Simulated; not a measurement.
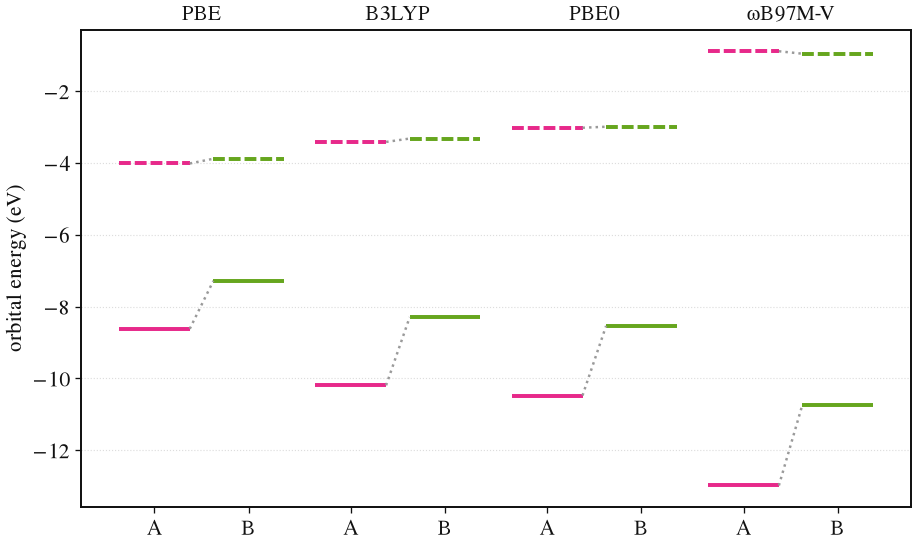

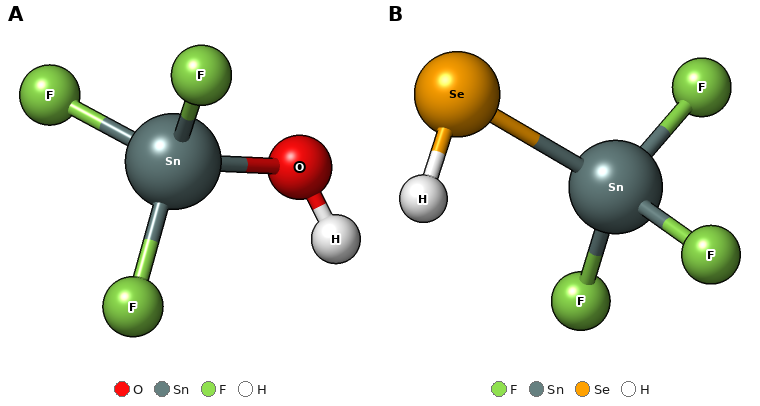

One change: A, SnHOF₃ (SMILES [OH][Sn]([F])([F])[F]), becomes B, SnHSeF₃ (SMILES [F][Sn]([F])([F])[SeH]). OH on Sn is replaced by SeH. HOMO (solid) and LUMO (dashed) computed in def2-TZVPP at PBE0-D4/def2-TZVP geometries, both minima by their frequencies, gas phase.

What does the change do to HOMO and LUMO?

PBE: the HOMO rises by 1.33 eV, the LUMO rises by 0.13 eV, and the separation goes from 4.60 to 3.40 eV. B3LYP: the HOMO rises by 1.90 eV, the LUMO rises by 0.09 eV, and the separation goes from 6.78 to 4.97 eV. PBE0: the HOMO rises by 1.94 eV, the LUMO rises by 0.03 eV, and the separation goes from 7.46 to 5.55 eV. ωB97M-V: the HOMO rises by 2.25 eV, the LUMO falls by 0.07 eV, and the separation goes from 12.09 to 9.77 eV.

Do the functionals agree on the effect?

Not on every direction; the HOMO shift lies between 1.33 and 2.25 eV and the LUMO shift between −0.07 and 0.13 eV, while the separations themselves differ by up to 7.5 eV between functionals.

Note: core potentials past krypton; spin-orbit coupling is left out, and with Sn it can shift these values.
